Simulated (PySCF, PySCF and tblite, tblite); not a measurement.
# C₅H₉AsO: a scan of pyramidal angle

How do energy and shieldings of C₅H₉AsO (`C=C(C[AsH2])C(C)=O`) change along pyramidal angle?

Computed with tblite 0.8.0 (tight binding) and PySCF 2.14.0 (DFT, with response routines of our own); each step states its level. Atoms count from 0 throughout.

## Step 1: The starting structure

16 atoms, charge 0, multiplicity 1; geometry from: force field or distance geometry start.

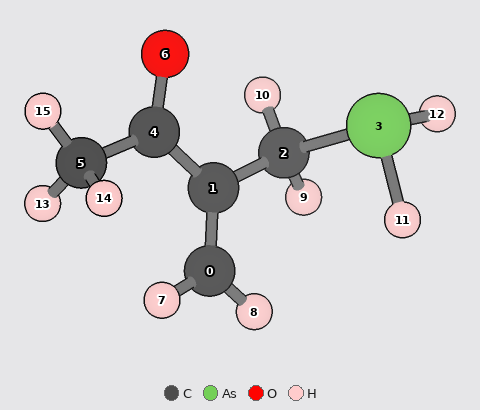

The starting geometry (carbon dark grey, arsenic green, oxygen red, hydrogen pink), atoms numbered.

## Step 2: GFN2-xTB relaxation, start minimum

Job settings and geometry (Å):

```
{"job": {"xc": "GFN2-xTB", "basis": "xTB", "kind": "relax"}, "charge": 0, "multiplicity": 1}
C     -0.231900    -0.275500     1.506900
C      0.008000    -0.299300     0.182700
C      1.419200    -0.626700    -0.270900
As     2.439700     1.051600    -0.502400
C     -1.033600     0.036200    -0.803300
C     -2.459500     0.316300    -0.425100
O     -0.720200     0.108500    -2.034500
H     -1.210800    -0.018200     1.903400
H      0.542800    -0.496800     2.229000
H      1.930300    -1.282900     0.456000
H      1.378800    -1.162900    -1.246700
H      2.597300     1.220200     1.053300
H      3.784300     0.265000    -0.612800
H     -2.864900    -0.546000     0.137900
H     -2.503800     1.240200     0.207100
H     -3.083200     0.479300    -1.313700
```

Started as:

```bash
> OMP_NUM_THREADS=1 python ens_run.py task.json out
```

The driver reads the study from task.json and runs its stages one after another.

Standard output:

```text
step      E/eV     max force
  0    -589.60381    4.026
  1    -589.71736    3.767
  2    -589.81148    0.509
  3    -589.82930    0.398
  4    -589.85223    0.476
  5    -589.86058    0.458
  6    -589.87637    0.437
  7    -589.88523    0.296
  8    -589.88858    0.140
  9    -589.89157    0.132
 10    -589.89533    0.208
 11    -589.89997    0.235
 12    -589.90410    0.189
 13    -589.90755    0.137
 14    -589.91067    0.161
 15    -589.91357    0.172
 16    -589.91602    0.140
 17    -589.91815    0.136
 18    -589.92054    0.142
 19    -589.92365    0.208
 20    -589.92741    0.215
 21    -589.93168    0.211
 22    -589.93690    0.244
 23    -589.94387    0.257
 24    -589.95248    0.305
 25    -589.96081    0.309
 26    -589.96786    0.225
 27    -589.97311    0.172
 28    -589.97659    0.192
 29    -589.97974    0.197
 30    -589.98266    0.226
 31    -589.98600    0.151
 32    -589.99005    0.177
 33    -589.99200    0.143
 34    -589.99438    0.115
 35    -589.99602    0.105
 36    -589.99774    0.124
 37    -589.99921    0.101
 38    -590.00051    0.077
 39    -590.00176    0.082
 40    -590.00323    0.122
 41    -590.00491    0.145
 42    -590.00645    0.113
 43    -590.00760    0.078
 44    -590.00856    0.072
 45    -590.00957    0.084
 46    -590.01066    0.085
 47    -590.01176    0.076
 48    -590.01278    0.074
 49    -590.01364    0.065
 50    -590.01431    0.058
 51    -590.01483    0.068
 52    -590.01529    0.085
 53    -590.01578    0.065
 54    -590.01634    0.056
 55    -590.01680    0.052
 56    -590.01712    0.039
 57    -590.01741    0.046
 58    -590.01773    0.051
 59    -590.01805    0.046
 60    -590.01831    0.041
 61    -590.01851    0.036
 62    -590.01869    0.032
 63    -590.01890    0.037
 64    -590.01917    0.064
 65    -590.01954    0.067
 66    -590.02002    0.071
 67    -590.02059    0.065
 68    -590.02112    0.062
 69    -590.02169    0.093
 70    -590.02225    0.083
 71    -590.02301    0.062
 72    -590.02363    0.053
 73    -590.02418    0.075
 74    -590.02482    0.087
 75    -590.02574    0.081
 76    -590.02684    0.085
 77    -590.02787    0.086
 78    -590.02772    0.137
 79    -590.02953    0.102
 80    -590.03046    0.092
 81    -590.03335    0.101
 82    -590.03415    0.107
 83    -590.03520    0.087
 84    -590.03666    0.077
 85    -590.03807    0.084
 86    -590.03915    0.077
 87    -590.03982    0.053
 88    -590.04020    0.045
 89    -590.04059    0.048
 90    -590.04109    0.052
 91    -590.04155    0.060
 92    -590.04183    0.037
 93    -590.04200    0.028
 94    -590.04216    0.034
 95    -590.04233    0.038
 96    -590.04248    0.033
 97    -590.04259    0.025
 98    -590.04268    0.022
 99    -590.04275    0.016
100    -590.04279    0.013
101    -590.04283    0.012
102    -590.04288    0.015
103    -590.04295    0.024
104    -590.04306    0.028
105    -590.04321    0.031
106    -590.04341    0.034
107    -590.04366    0.031
108    -590.04395    0.039
109    -590.04424    0.043
110    -590.04448    0.044
111    -590.04466    0.038
112    -590.04482    0.031
113    -590.04502    0.035
114    -590.04529    0.046
115    -590.04569    0.057
116    -590.04625    0.066
117    -590.04689    0.066
118    -590.04744    0.089
119    -590.04803    0.090
120    -590.04841    0.067
121    -590.04861    0.056
122    -590.04873    0.027
123    -590.04887    0.021
124    -590.04896    0.020
125    -590.04906    0.018
126    -590.04913    0.014
127    -590.04916    0.013
128    -590.04918    0.013
129    -590.04919    0.008
130    -590.04921    0.008
131    -590.04921    0.005
132    -590.04922    0.004
133    -590.04922    0.003
```

Gain 0.445 eV; displacement 0.53 Å root mean square.

## Step 3: Relaxed scan, pyramidal angle

Job settings and geometry (Å):

```
{"job": {"xc": "GFN2-xTB", "basis": "xTB", "coordinate": [["t", [12, 2, 11, 3], 0.3333333333333333], ["t", [2, 11, 12, 3], 0.3333333333333333], ["t", [11, 12, 2, 3], 0.3333333333333333]], "kind": "drive"}, "charge": 0, "multiplicity": 1}
C     -0.305594    -0.496410     1.594291
C      0.057380    -0.400949     0.314836
C      1.384080    -0.843823    -0.188137
As     2.340508     0.697586    -1.049606
C     -0.795845     0.250401    -0.710303
C     -2.261746     0.420855    -0.412069
O     -0.315741     0.633736    -1.756770
H     -1.244237    -0.123927     1.965585
H      0.349357    -0.941337     2.325750
H      1.979422    -1.280500     0.613986
H      1.247906    -1.595216    -0.972441
H      1.834942     1.713110    -0.066141
H      3.580208     0.558686    -0.183446
H     -2.695390    -0.513304    -0.064575
H     -2.388527     1.171744     0.365376
H     -2.774320     0.758292    -1.309340
```

Standard output:

```text
point  coordinate     E/eV
  0     53.400     -590.04918
  1     60.400     -589.83347
```

## Step 4: Relaxed scan, pyramidal angle

job is that of step 3.

Standard output:

```text
point  coordinate     E/eV
  0     43.400     -589.78500
  1     26.800     -588.86238
  2      7.600     -587.63636
  3    -27.700     -588.82073
  4    -43.400     -589.75826
  5    -53.400     -590.02177
  6    -60.300     -589.80854
```

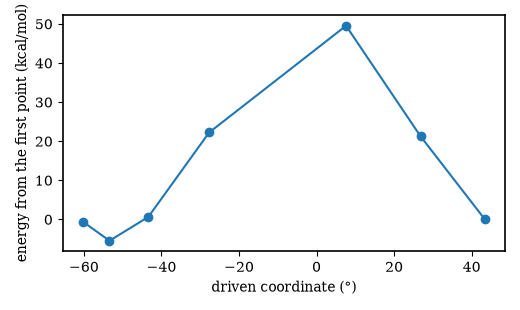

Energy along the scan.

## Step 5: Shieldings, coordinate held at -60.3: PBE0/pcSseg-1 in chloroform

Job settings and geometry (Å):

```
{"job": {"kind": "nmr", "xc": "PBE0", "basis": "pcSseg-1", "solvent": "chloroform", "every": 1, "pop": false}, "charge": 0, "multiplicity": 1}
C     -0.469979    -0.752326     1.661922
C      0.016311    -0.274862     0.517729
C      1.413561    -0.508693     0.058437
As     2.385264     1.214672    -0.462223
C     -0.787941     0.623627    -0.349087
C     -2.263621     0.344086    -0.459301
O     -0.272188     1.551260    -0.935492
H     -1.465727    -0.534186     2.008287
H      0.136049    -1.360398     2.313983
H      1.976944    -1.007718     0.849390
H      1.412460    -1.143736    -0.828270
H      2.235960     0.753259    -1.882744
H      3.560212     0.251408    -0.618452
H     -2.459694    -0.723709    -0.495575
H     -2.764395     0.757969     0.414692
H     -2.662666     0.833911    -1.343881
```

Standard output:

```text
coarse grid: 60664 points
cycle   1  E = -2506.0191016120  dE =  8.918e-03  |g| = 1.011e+00  |ddm| = 3.724e+00
cycle   2  E = -2505.7299093896  dE =  2.892e-01  |g| = 1.525e+00  |ddm| = 1.966e+00
cycle   3  E = -2506.1276503153  dE = -3.977e-01  |g| = 3.443e-01  |ddm| = 1.624e+00
cycle   4  E = -2506.1481599151  dE = -2.051e-02  |g| = 7.496e-02  |ddm| = 2.901e-01
cycle   5  E = -2506.1490867423  dE = -9.268e-04  |g| = 1.792e-02  |ddm| = 8.896e-02
cycle   6  E = -2506.1491657840  dE = -7.904e-05  |g| = 5.482e-03  |ddm| = 2.443e-02
cycle   7  E = -2506.1491728890  dE = -7.105e-06  |g| = 1.173e-03  |ddm| = 5.305e-03
final grid: 128672 points
cycle   8  E = -2506.1491831487  dE =  3.578e-07  |g| = 1.924e-03  |ddm| = 4.468e-03
cycle   9  E = -2506.1491814074  dE =  1.741e-06  |g| = 3.608e-03  |ddm| = 4.796e-03
cycle  10  E = -2506.1491839037  dE = -2.496e-06  |g| = 3.160e-04  |ddm| = 3.024e-03
cycle  11  E = -2506.1491839237  dE = -2.003e-08  |g| = 4.097e-05  |ddm| = 2.861e-04
cycle  12  E = -2506.1491839240  dE = -2.688e-10  |g| = 1.765e-05  |ddm| = 5.029e-05
converged SCF energy = -2506.1491839240

GIAO shielding tensors (ppm)
atom      isotropic    diamagn.    paramagn.     s11        s22        s33       span
  0 C       59.138     253.383    -194.245    -50.107     69.263    158.258    208.365
  1 C       28.748     265.059    -236.312    -81.254     21.355    146.142    227.397
  2 C      159.910     246.561     -86.651    136.077    161.311    182.343     46.266
  3 As    1841.364    2873.616   -1032.252   1617.671   1780.073   2126.349    508.678
  4 C      -29.073     248.209    -277.282   -105.292    -77.461     95.533    200.825
  5 C      155.751     252.940     -97.189    135.566    141.685    190.003     54.438
  6 O     -292.406     403.940    -696.346   -849.962   -360.510    333.255   1183.217
  7 H       25.713      31.836      -6.123     22.452     25.284     29.403      6.951
  8 H       25.612      31.116      -5.504     22.207     24.941     29.688      7.482
  9 H       29.309      31.581      -2.273     23.161     29.354     35.412     12.250
 10 H       28.396      30.795      -2.399     22.301     28.431     34.457     12.155
 11 H       28.267      29.454      -1.187     21.652     24.394     38.755     17.103
 12 H       28.639      28.016       0.624     20.564     24.795     40.559     19.996
 13 H       29.168      30.635      -1.467     25.855     29.339     32.309      6.455
 14 H       28.789      29.156      -0.367     25.414     28.011     32.942      7.529
 15 H       29.610      28.883       0.726     26.066     28.222     34.541      8.474
```

Run time: 23 s. Hardware: 1 thread of AMD EPYC 7B13, shared host; peak memory 0.95 GiB.

This run: HOMO -7.22 eV, LUMO -1.44 eV; dipole 4.20 D.

## Step 6: Shieldings, coordinate held at 7.6: PBE0/pcSseg-1 in chloroform

Job settings and geometry (Å):

```
{"job": {"kind": "nmr", "xc": "PBE0", "basis": "pcSseg-1", "solvent": "chloroform", "every": 1, "pop": false}, "charge": 0, "multiplicity": 1}
C     -0.373564    -0.656446     1.667617
C     -0.004988    -0.427656     0.400570
C      1.288740    -0.886713    -0.164467
As     2.523300     0.600445    -0.643361
C     -0.793487     0.413868    -0.522870
C     -2.289020     0.412348    -0.344479
O     -0.255702     1.067291    -1.396374
H     -1.249332    -0.211018     2.106359
H      0.222617    -1.277623     2.316370
H      1.849193    -1.507476     0.535589
H      1.156102    -1.404976    -1.117055
H      2.572449     1.343605    -1.913004
H      3.315812     1.289435     0.390821
H     -2.656227    -0.590753    -0.145854
H     -2.543139     1.045084     0.504970
H     -2.764500     0.820930    -1.232706
```

Standard output:

```text
coarse grid: 60664 points
cycle   1  E = -2505.9653892063  dE =  9.764e-02  |g| = 1.011e+00  |ddm| = 3.765e+00
cycle   2  E = -2505.6666859268  dE =  2.987e-01  |g| = 1.539e+00  |ddm| = 2.247e+00
cycle   3  E = -2506.0759990647  dE = -4.093e-01  |g| = 3.417e-01  |ddm| = 1.870e+00
cycle   4  E = -2506.0964959313  dE = -2.050e-02  |g| = 7.057e-02  |ddm| = 2.951e-01
cycle   5  E = -2506.0972941132  dE = -7.982e-04  |g| = 1.819e-02  |ddm| = 8.059e-02
cycle   6  E = -2506.0973724482  dE = -7.833e-05  |g| = 5.342e-03  |ddm| = 2.599e-02
cycle   7  E = -2506.0973791943  dE = -6.746e-06  |g| = 1.471e-03  |ddm| = 6.529e-03
final grid: 128672 points
cycle   8  E = -2506.0974102143  dE =  6.836e-07  |g| = 2.442e-03  |ddm| = 4.219e-03
cycle   9  E = -2506.0974071847  dE =  3.030e-06  |g| = 4.573e-03  |ddm| = 5.436e-03
cycle  10  E = -2506.0974115096  dE = -4.325e-06  |g| = 3.604e-04  |ddm| = 3.595e-03
cycle  11  E = -2506.0974115364  dE = -2.676e-08  |g| = 5.967e-05  |ddm| = 3.224e-04
cycle  12  E = -2506.0974115373  dE = -8.627e-10  |g| = 2.321e-05  |ddm| = 8.997e-05
converged SCF energy = -2506.0974115373

GIAO shielding tensors (ppm)
atom      isotropic    diamagn.    paramagn.     s11        s22        s33       span
  0 C       58.357     253.735    -195.378    -47.967     61.866    161.171    209.138
  1 C       29.130     266.057    -236.927    -78.565     15.959    149.996    228.561
  2 C      152.919     245.106     -92.187    142.601    152.636    163.520     20.919
  3 As    1697.889    2875.376   -1177.486   1368.342   1635.420   2089.906    721.563
  4 C      -25.676     247.571    -273.246   -107.418    -68.273     98.664    206.082
  5 C      155.486     253.133     -97.647    135.654    140.764    190.038     54.384
  6 O     -309.858     405.303    -715.161   -887.428   -375.139    332.992   1220.420
  7 H       25.693      32.010      -6.317     22.616     25.224     29.237      6.621
  8 H       25.498      31.045      -5.548     21.992     24.861     29.640      7.647
  9 H       28.453      29.788      -1.335     22.013     28.012     35.333     13.320
 10 H       28.121      29.021      -0.900     22.410     27.753     34.199     11.789
 11 H       26.139      28.888      -2.749     18.569     21.402     38.445     19.876
 12 H       26.346      28.598      -2.252     19.769     20.954     38.317     18.548
 13 H       29.195      30.366      -1.171     25.889     29.323     32.373      6.483
 14 H       28.801      29.749      -0.947     25.428     28.196     32.780      7.353
 15 H       29.627      28.954       0.673     26.116     28.167     34.599      8.483
```

It took 23 s on 1 thread of AMD EPYC 7B13, shared host; peak memory 1 GiB.

In short: HOMO -4.93 eV, LUMO -1.64 eV; dipole 4.48 D.

## Step 7: Shieldings, coordinate held at 60.4: PBE0/pcSseg-1 in chloroform

Job settings and geometry (Å):

```
{"job": {"kind": "nmr", "xc": "PBE0", "basis": "pcSseg-1", "solvent": "chloroform", "every": 1, "pop": false}, "charge": 0, "multiplicity": 1}
C     -0.318504    -0.461451     1.577849
C      0.050504    -0.346818     0.301443
C      1.392620    -0.756484    -0.187771
As     2.322034     0.798067    -1.131450
C     -0.823564     0.289185    -0.715220
C     -2.299279     0.375596    -0.426003
O     -0.360651     0.733047    -1.745564
H     -1.269697    -0.119061     1.945811
H      0.344595    -0.892438     2.309992
H      2.009786    -1.111809     0.634981
H      1.278782    -1.566867    -0.916170
H      2.124863     1.503688     0.187098
H      3.539442     0.358018    -0.328908
H     -2.681155    -0.569456    -0.049683
H     -2.470985     1.144234     0.325363
H     -2.826598     0.658034    -1.333738
```

Standard output:

```text
coarse grid: 60664 points
cycle   1  E = -2506.0207770252  dE =  1.159e-02  |g| = 1.011e+00  |ddm| = 3.719e+00
cycle   2  E = -2505.7305902328  dE =  2.902e-01  |g| = 1.524e+00  |ddm| = 2.141e+00
cycle   3  E = -2506.1299000998  dE = -3.993e-01  |g| = 3.425e-01  |ddm| = 1.778e+00
cycle   4  E = -2506.1501687888  dE = -2.027e-02  |g| = 7.557e-02  |ddm| = 2.991e-01
cycle   5  E = -2506.1511077674  dE = -9.390e-04  |g| = 1.847e-02  |ddm| = 8.913e-02
cycle   6  E = -2506.1511931658  dE = -8.540e-05  |g| = 5.624e-03  |ddm| = 2.549e-02
cycle   7  E = -2506.1512005968  dE = -7.431e-06  |g| = 1.269e-03  |ddm| = 5.721e-03
final grid: 128672 points
cycle   8  E = -2506.1512224383  dE =  4.393e-07  |g| = 2.107e-03  |ddm| = 4.619e-03
cycle   9  E = -2506.1512203025  dE =  2.136e-06  |g| = 3.936e-03  |ddm| = 5.020e-03
cycle  10  E = -2506.1512233553  dE = -3.053e-06  |g| = 3.279e-04  |ddm| = 3.247e-03
cycle  11  E = -2506.1512233761  dE = -2.083e-08  |g| = 4.729e-05  |ddm| = 2.930e-04
cycle  12  E = -2506.1512233766  dE = -4.302e-10  |g| = 1.874e-05  |ddm| = 6.733e-05
converged SCF energy = -2506.1512233766

GIAO shielding tensors (ppm)
atom      isotropic    diamagn.    paramagn.     s11        s22        s33       span
  0 C       55.869     254.589    -198.720    -54.494     64.629    157.473    211.967
  1 C       27.080     265.379    -238.299    -83.121     18.894    145.468    228.589
  2 C      158.932     245.572     -86.640    139.917    158.831    178.048     38.132
  3 As    1799.581    2875.336   -1075.755   1540.177   1700.013   2158.553    618.376
  4 C      -24.609     248.195    -272.804   -105.507    -65.796     97.476    202.983
  5 C      157.374     252.409     -95.036    138.494    143.333    190.295     51.802
  6 O     -295.841     403.855    -699.696   -850.760   -360.780    324.017   1174.777
  7 H       25.459      32.363      -6.904     22.558     24.878     28.942      6.384
  8 H       25.309      31.393      -6.083     21.882     24.368     29.678      7.796
  9 H       28.946      31.782      -2.836     22.866     28.484     35.487     12.621
 10 H       29.322      29.649      -0.327     24.789     27.906     35.271     10.483
 11 H       28.999      29.881      -0.881     22.075     26.496     38.427     16.352
 12 H       28.381      28.793      -0.412     19.996     24.879     40.267     20.271
 13 H       29.087      30.090      -1.003     25.464     29.118     32.680      7.216
 14 H       28.841      29.741      -0.900     25.384     28.280     32.859      7.475
 15 H       29.617      28.447       1.170     25.995     28.333     34.522      8.526
```

Run time: 22 s. Hardware: 1 thread of AMD EPYC 7B13, shared host; peak memory 1 GiB.

In short: HOMO -7.16 eV, LUMO -1.62 eV; dipole 4.35 D.

## Step 8: Shieldings, coordinate held at -43.4: PBE0/pcSseg-1 in chloroform

Job settings and geometry (Å):

```
{"job": {"kind": "nmr", "xc": "PBE0", "basis": "pcSseg-1", "solvent": "chloroform", "every": 1, "pop": false}, "charge": 0, "multiplicity": 1}
C     -0.462337    -0.761899     1.620698
C     -0.004313    -0.392890     0.424840
C      1.381540    -0.674119    -0.035319
As     2.314692     1.046142    -0.428348
C     -0.811384     0.416714    -0.521483
C     -2.307481     0.425462    -0.354663
O     -0.265975     1.057161    -1.395598
H     -1.452562    -0.520805     1.965584
H      0.159706    -1.309610     2.310382
H      1.936785    -1.211374     0.736109
H      1.357583    -1.288287    -0.941000
H      2.399148     1.174304    -1.912287
H      3.768085     0.729979    -0.125144
H     -2.688416    -0.576396    -0.176458
H     -2.565142     1.053185     0.496797
H     -2.767690     0.848176    -1.244153
```

Standard output:

```text
coarse grid: 60664 points
cycle   1  E = -2506.0281083811  dE =  3.113e-02  |g| = 1.006e+00  |ddm| = 3.761e+00
cycle   2  E = -2505.7422327141  dE =  2.859e-01  |g| = 1.514e+00  |ddm| = 2.131e+00
cycle   3  E = -2506.1357896762  dE = -3.936e-01  |g| = 3.424e-01  |ddm| = 1.779e+00
cycle   4  E = -2506.1561503160  dE = -2.036e-02  |g| = 7.095e-02  |ddm| = 2.942e-01
cycle   5  E = -2506.1569558678  dE = -8.056e-04  |g| = 1.651e-02  |ddm| = 8.125e-02
cycle   6  E = -2506.1570210995  dE = -6.523e-05  |g| = 5.273e-03  |ddm| = 2.372e-02
cycle   7  E = -2506.1570275421  dE = -6.443e-06  |g| = 1.322e-03  |ddm| = 5.658e-03
final grid: 128672 points
cycle   8  E = -2506.1570045302  dE =  6.016e-07  |g| = 2.243e-03  |ddm| = 4.066e-03
cycle   9  E = -2506.1570020620  dE =  2.468e-06  |g| = 4.153e-03  |ddm| = 5.140e-03
cycle  10  E = -2506.1570056016  dE = -3.540e-06  |g| = 3.236e-04  |ddm| = 3.328e-03
cycle  11  E = -2506.1570056214  dE = -1.980e-08  |g| = 5.141e-05  |ddm| = 2.834e-04
cycle  12  E = -2506.1570056220  dE = -5.662e-10  |g| = 1.730e-05  |ddm| = 6.942e-05
converged SCF energy = -2506.1570056220

GIAO shielding tensors (ppm)
atom      isotropic    diamagn.    paramagn.     s11        s22        s33       span
  0 C       52.665     253.864    -201.198    -60.544     60.967    157.573    218.117
  1 C       30.386     265.356    -234.970    -77.249     24.684    143.723    220.972
  2 C      164.811     245.312     -80.501    146.256    162.286    185.890     39.634
  3 As    1599.847    2874.997   -1275.151   1454.015   1512.276   1833.250    379.235
  4 C      -23.653     248.126    -271.779   -104.404    -64.357     97.802    202.205
  5 C      157.895     252.469     -94.573    139.016    144.098    190.572     51.556
  6 O     -294.368     404.838    -699.206   -850.281   -361.302    328.479   1178.760
  7 H       25.339      31.851      -6.512     22.552     24.622     28.843      6.291
  8 H       25.245      30.891      -5.646     21.805     24.315     29.615      7.810
  9 H       29.544      30.757      -1.212     23.492     28.881     36.260     12.769
 10 H       28.446      29.316      -0.870     22.720     27.670     34.947     12.227
 11 H       27.324      29.556      -2.232     20.197     23.483     38.293     18.096
 12 H       27.591      28.911      -1.320     20.057     23.164     39.552     19.496
 13 H       29.069      30.158      -1.089     25.412     29.190     32.606      7.194
 14 H       28.872      29.384      -0.512     25.497     28.134     32.987      7.489
 15 H       29.593      28.518       1.075     25.926     28.264     34.590      8.664
```

Run time: 23 s. Hardware: 1 thread of AMD EPYC 7B13, shared host; peak memory 1 GiB.

Key values: HOMO -6.41 eV, LUMO -1.64 eV; dipole 4.38 D.

(Continued in part 2 of 3.)
